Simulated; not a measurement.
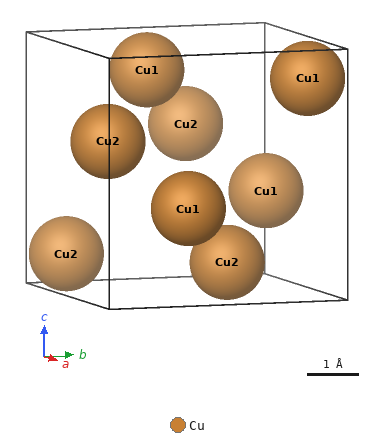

Fig. 1: The input geometry (spheres-only view of the cell 4 times as large as that of the calculation, set on its symmetry axes, seen slightly off an axis; atoms are numbered from 1 in the order of the input). An atom can appear more than once, as a periodic image.

Single-point calculation of Cu

System: Cu (Fd-3m, 2 atoms in the cell).
Method: DFT, PBEsol, PAW with the program's default frozen-core files, scalar-relativistic, no spin polarisation.

Its volume is 0.88 times that of the source entry. It belongs to a series of runs on one base structure; here: volume scaled by 0.88, PAW files. Figures and captions count atoms from 1; the log counts them from 0 in places.

### What the program printed
```
Engine: dft, aarch64-unknown-linux-gnu
Pseudopotentials: kind: paw
Pseudopotential: Cu, paw, valence charge 19, recommended cutoff 420 eV (normal), Cu.paw
Functional definition: PBEsol
  exchange = pbesol_x
  correlation = pbesol_c
Crystal: 2 atoms, lattice volume = 31.506 Å³
Basis set: ecut = 420 eV, 609 PW (Γ), exchange–correlation on 48×48×48 points (8 copies of the dense FFT grid, shifted against one another)
Bands: 23, of which v1, the nominal top of the filled ones, is band 19 counted from 1 (18 counted from 0)
Symmetry: 48 space group operations
Space group: Fd-3m (ITA 227), of the structure as read, at distance tolerance 3.2e-5 Å
k-points: 104 of 2744
Non-local potential: Cu, projectors of the file, l = 0: 3, l = 1: 2, l = 2: 3, l = 3: 1
PAW form: soft (Blöchl's): semilocal exchange-correlation on the pseudo side does not see the compensation charge
PAW frozen core: Cu, regenerated for the run's functional, and the local potential with it (the file was generated under x = pbe(κ = 0.804, μ = 0.2195149727645171), c = pbe(β = 0.06672455060314922))
PAW one-centre angular grid: Cu, 590 points (default); XC on 64 Gauss nodes
Initial density: superposition of atomic densities (neutral atoms: chi_scale 0, normalization atom), corrected by the library's trained network
Initial wavefunctions: pseudopotential atomic-orbital guess
Functional: x = pbesol(κ = 0.804, μ = 0.12345679012345678), c = pbesol(β = 0.046)
SCF iter   1: F=—  HF=-13175.025907 eV  |F-HF|=—  |Δ(HF+E_count)|=         —  Δρ=1.66e-2  dr2=4.54e-2  ethr=1.77e-3  ⟨swp⟩=5.5  Hψ=9094  notcnv=0
preconditioner: auto → Kerker (q_TF=auto, 2.815 Å⁻¹)  [metal: Δε(μ)=0.074 eV  Ē_g=8.748 eV  σ=0.100 eV  W_gap=0.18  n_scr=14 (ndim 8)  ℏωp=31.0 eV  f_vac=0.059  D(μ)=0.80/eV (n_scr^D=0)]
SCF iter   2: F=—  HF=-13175.023170 eV  |F-HF|=—  |Δ(HF+E_count)|=   2.74e-3  Δρ=1.03e-2  dr2=1.67e-2  ethr=1.19e-4  ⟨swp⟩=2.2  Hψ=4895  notcnv=0
SCF iter   3: F=—  HF=-13175.016421 eV  |F-HF|=—  |Δ(HF+E_count)|=   6.75e-3  Δρ=1.73e-3  dr2=5.65e-4  ethr=4.41e-5  ⟨swp⟩=2.0  Hψ=3887  notcnv=0
SCF iter   4: F=—  HF=-13175.016307 eV  |F-HF|=—  |Δ(HF+E_count)|=   1.14e-4  Δρ=2.95e-4  dr2=1.77e-5  ethr=1.49e-6  ⟨swp⟩=2.1  Hψ=3044  notcnv=0
SCF iter   5: F=—  HF=-13175.016337 eV  |F-HF|=—  |Δ(HF+E_count)|=   3.03e-5  Δρ=2.13e-4  dr2=7.79e-6  ethr=4.67e-8  ⟨swp⟩=2.0  Hψ=3539  notcnv=0
SCF iter   6: F=—  HF=-13175.016341 eV  |F-HF|=—  |Δ(HF+E_count)|=   3.54e-6  Δρ=6.09e-5  dr2=7.79e-7  ethr=2.05e-8  ⟨swp⟩=2.0  Hψ=3536  notcnv=0
SCF iter   7: F=—  HF=-13175.016341 eV  |F-HF|=—  |Δ(HF+E_count)|=   3.24e-7  Δρ=1.99e-5  dr2=1.09e-7  ethr=2.63e-10  ⟨swp⟩=8.0  Hψ=15861  notcnv=0
SCF iter   8: F=-13175.016341 eV  HF=-13175.016341 eV  |F-HF|=6.77e-9  |Δ(HF+E_count)|=   3.24e-9  Δρ=6.07e-6  dr2=9.47e-9  ethr=2.63e-10  ⟨swp⟩=6.8  Hψ=12446  notcnv=0
SCF 1 converged in 8 iterations: F = -13175.016341 eV  dr2 = 9.47e-9
  greatest PAW one-centre occupation: 1.000 electrons in one spin orbital (limit 2), on the Cu atom at site 1 (counted from 0), in its partial waves of l = 0
```

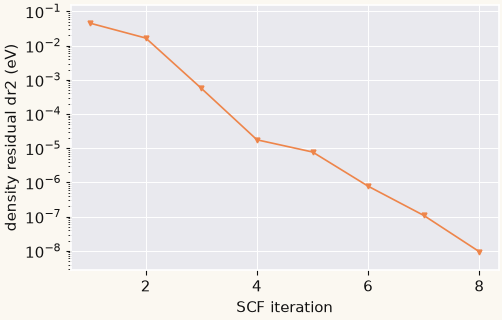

Fig. 2: Convergence of the self-consistent field: density residual dr2 against the SCF iteration. The residual falls at every step.

```
SCF converged after 8 iterations
Free energy (F): -13175.016341 eV
Harris-Foulkes:  -13175.016341 eV  (|F-HF|=6.77e-9)
Internal energy: -13174.991403 eV  (E = F + TS)
E sigma→0 (E₀):  -13175.003872 eV
Entropy (-TS):   -0.024938 eV (-12.469 meV/atom)
Fermi energy:    11.181158 eV
--- Per-component energies (eV) ---
  E_band       = -922.783149
  E_kinetic    = 602.313416
  E_local      = -9917.982412  (includes V_loc(G=0)·N_el)
  E_nonlocal   = 789.570779
  E_hartree    = 4370.006070
  E_xc         = -176.356154
  E_vxc        = -228.538229  (∫ρ·V_xc dr)
  E_paw        = -3257.749948  (= ΣΔE_a)
  E_vpaw       = -908.172144  (= ΣTr[D̂ρ^β])
  E_aug_tail   = 0.000500  (compensation charges beyond the density's cutoff)
  E_ewald      = -5585.206059
  E_core_change = 0.412404  (= ΣΔE_core)
  E_smearing   = -0.024938  (= −TS)
  E_closure    = 0.000000  (closes the sum)
  Σ components = -13175.016341   (vs F -13175.016341, Δ=0.00e0)
--- Forces (eV/Å), atoms counted from 1 ---
  atom   1  Cu     0.00000000     0.00000000     0.00000000
  atom   2  Cu    -0.00000000     0.00000000     0.00000000
  max |Σ_I F_I| component: 2.78e-17 eV/Å
--- Stress (GPa, compression-positive) ---
       11.907523       0.000000      -0.000000
       -0.000000      11.907523       0.000000
        0.000000      -0.000000      11.907523
  P = ⅓ Tr σ = 11.9075 GPa (119.075 kbar)
--- Band table (eV; the first three rows and the last of 104) ---
  k-point 0: bands = ["-101.0041", "-100.9196", "-58.5909", "-58.5909", "-58.5909", "-58.4131", "-58.4131", "-58.4131", "3.7292", "7.5132", "7.5132", "7.5185", "7.5185", "7.5185", "8.9394", "8.9394", "8.9394", "9.8472", "9.8472", "22.3251", "22.3251", "22.3251", "23.0319"]
  k-point 1: bands = ["-101.0033", "-100.9204", "-58.5917", "-58.5917", "-58.5904", "-58.4137", "-58.4122", "-58.4122", "3.8225", "7.4265", "7.4265", "7.5217", "7.6228", "7.6228", "8.9127", "8.9354", "8.9354", "9.8473", "9.8473", "20.6095", "21.7433", "21.7433", "23.6771"]
  k-point 2: bands = ["-101.0010", "-100.9226", "-58.5942", "-58.5942", "-58.5890", "-58.4154", "-58.4098", "-58.4098", "4.0988", "7.3668", "7.3668", "7.5335", "7.7270", "7.7270", "8.8376", "8.9320", "8.9320", "9.8456", "9.8456", "18.4797", "21.0072", "21.0072", "23.7733"]
  k-point 103: bands = ["-100.9617", "-100.9617", "-58.6243", "-58.6243", "-58.5030", "-58.5030", "-58.3808", "-58.3808", "7.0666", "7.0666", "7.6802", "7.6802", "8.2180", "8.2180", "8.5582", "8.5582", "9.9850", "9.9850", "11.8915", "11.8915", "13.3413", "13.3413", "23.8760"]
--- Löwdin populations: 2 sites ---
  site symbol       q [e]
     0     Cu     18.8878
     1     Cu     18.8878
  spilling = 0.005908 (of n_electrons = 38.000000)
```

### File populations.tsv
```
# site	symbol	l	j	q
# orbitals = lowdin
# n_electrons = 38.000000
# spilling = 0.005908
0	Cu	0_3S	-	1.994635
0	Cu	0_4S	-	1.088527
0	Cu	1_3P	-	5.997792
0	Cu	2_3D	-	9.806802
1	Cu	0_3S	-	1.994635
1	Cu	0_4S	-	1.088527
1	Cu	1_3P	-	5.997792
1	Cu	2_3D	-	9.806802
```

### File rho_z.tsv
```
# z_ang	rho[e/angstrom^3]
# format = dft-planar-average/11
# lattice	0.000000000	2.506804695	2.506804695
# lattice	2.506804695	0.000000000	2.506804695
# lattice	2.506804695	2.506804695	0.000000000
# sites	2
# site	29	-0.626701174	-0.626701174	-0.626701174
# site	29	0.626701174	0.626701174	0.626701174
0.000000	1.883725e0
0.147715	2.078619e0
0.295430	2.466387e0
0.443145	2.616299e0
0.590860	2.277268e0
0.738574	1.621011e0
0.886289	9.912518e-1
1.034004	5.669155e-1
1.181719	3.332901e-1
1.329434	2.158907e-1
1.477149	1.607097e-1
1.624864	1.380101e-1
1.772579	1.319538e-1
1.920293	1.380101e-1
2.068008	1.607097e-1
2.215723	2.158907e-1
2.363438	3.332901e-1
2.511153	5.669155e-1
2.658868	9.912518e-1
2.806583	1.621011e0
2.954298	2.277268e0
3.102013	2.616299e0
3.249727	2.466387e0
3.397442	2.078619e0
```

### File v_z.tsv
```
# z_ang	v_es[eV]	v_tot[eV]
# format = dft-planar-average/11
# xc	pbesol
# density_cutoff_ev	1680
# datasets	Cu=:simpson_from_first_knot:soft:shift=-1116002
# lattice	0.000000000	2.506804695	2.506804695
# lattice	2.506804695	0.000000000	2.506804695
# lattice	2.506804695	2.506804695	0.000000000
# sites	2
# site	29	-0.626701174	-0.626701174	-0.626701174
# site	29	0.626701174	0.626701174	0.626701174
0.000000	-2.300209e0	-1.530683e1
0.147715	-1.889978e0	-1.483267e1
0.295430	-7.892090e-1	-1.352138e1
0.443145	6.938357e-1	-1.166506e1
0.590860	2.281298e0	-9.552295e0
0.738574	3.881745e0	-7.318606e0
0.886289	5.628176e0	-4.902472e0
1.034004	7.626419e0	-2.245605e0
1.181719	9.719596e0	4.560023e-1
1.329434	1.159266e1	2.844496e0
1.477149	1.294917e1	4.573235e0
1.624864	1.367372e1	5.474488e0
1.772579	1.387480e1	5.710584e0
1.920293	1.367372e1	5.474488e0
2.068008	1.294917e1	4.573235e0
2.215723	1.159266e1	2.844496e0
2.363438	9.719596e0	4.560023e-1
2.511153	7.626419e0	-2.245605e0
2.658868	5.628176e0	-4.902472e0
2.806583	3.881745e0	-7.318606e0
2.954298	2.281298e0	-9.552295e0
3.102013	6.938357e-1	-1.166506e1
3.249727	-7.892090e-1	-1.352138e1
3.397442	-1.889978e0	-1.483267e1
```

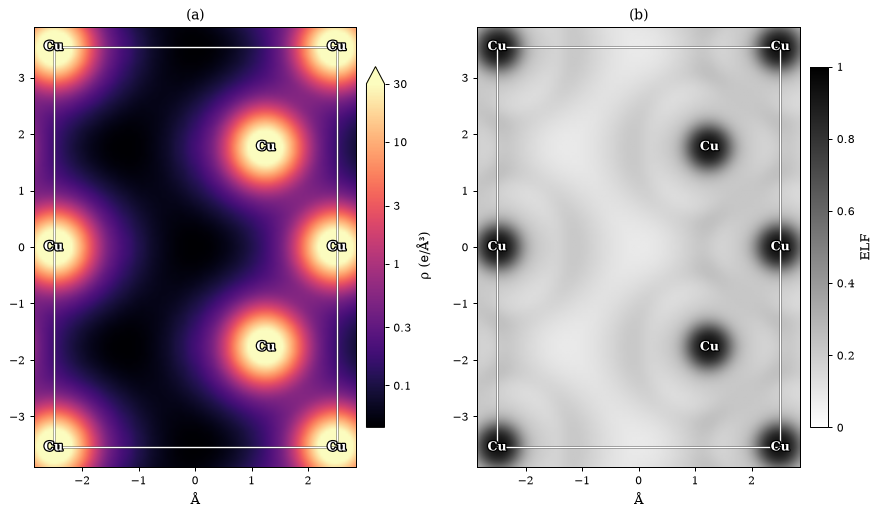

Fig. 3: (a) valence charge density (pseudo); (b) ELF on the (110) plane of the conventional cell. The section cuts through Cu sites. Cu–Cu (2.17 Å): ρ at the midpoint is about 0.53 e/Å³; the ELF is about 0.20 at the midpoint; no localised pair between them. Away from the nuclei the density in this plane falls to 0.05 e/Å³ at its lowest. The strong features right at Cu lie inside the PAW spheres (semicore, d or f shells) and say nothing about bonding. The fields are those of the smooth PAW valence density.

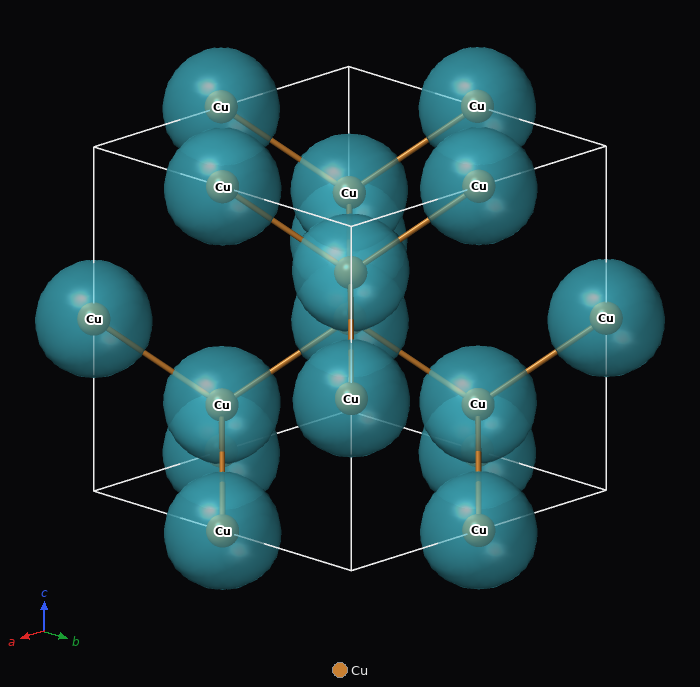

Fig. 4: Isosurface of the valence charge density (pseudo) at 1 e/Å³ (cyan), seen at an oblique angle. Sticks mark near contacts. The outline is the cell set on symmetry axes. At this value the density breaks into separate islands; it holds about 85 % of the electrons treated as valence (semicore included). It is pinched off along the Cu–Cu (2.17 Å) contacts. On the grid the lowest density along these lines, outside the cores, is 0.53 e/Å³ (Cu–Cu, 2.17 Å).

This output came from the following input.

### Input
```yaml
crystal:
  lattice:
    - [0.0, 2.5068046946, 2.5068046946]
    - [2.5068046946, 0.0, 2.5068046946]
    - [2.5068046946, 2.5068046946, 0.0]
  atoms:
    - { symbol: Cu, position: [-0.125, -0.125, -0.125] }
    - { symbol: Cu, position: [0.125, 0.125, 0.125] }
kpoints:
  mp_grid: { grid: [14, 14, 14] }
scf:
  occupations: { method: fermi_dirac, width: 0.1 }
hamiltonian:
  xc: pbesol
  pseudopotentials: { kind: paw }
output:
  forces: true
  stress: true
  eigenvalues: true
  populations: true
  write_density: true
  write_potential: true
  elf: true
  volumetric_format: npy
```

Run as:
```bash
dft run input.yaml --threads 1 --pin off --max-ram 2048MiB --backend cpu --events-out ev --progress --plain --runs-dir out
```

### Summary

- outcome: converged
- space group (tolerance 0.01 Å): Fd-3m (227)
- electrons treated: 38
- free energy: −13175.0163 eV
- Fermi energy: 11.181 eV
- pressure: 11.91 GPa
- largest force (length of the vector): under 0.001 eV/Å
- hardware: 1 thread of Arm Neoverse V1, 112 GiB of memory available, shared host
- wall time: 6.3 s
- peak memory: 0.33 GiB

### Notes

The cell is under a pressure of 11.9 GPa at this level, so it is not at its equilibrium volume.
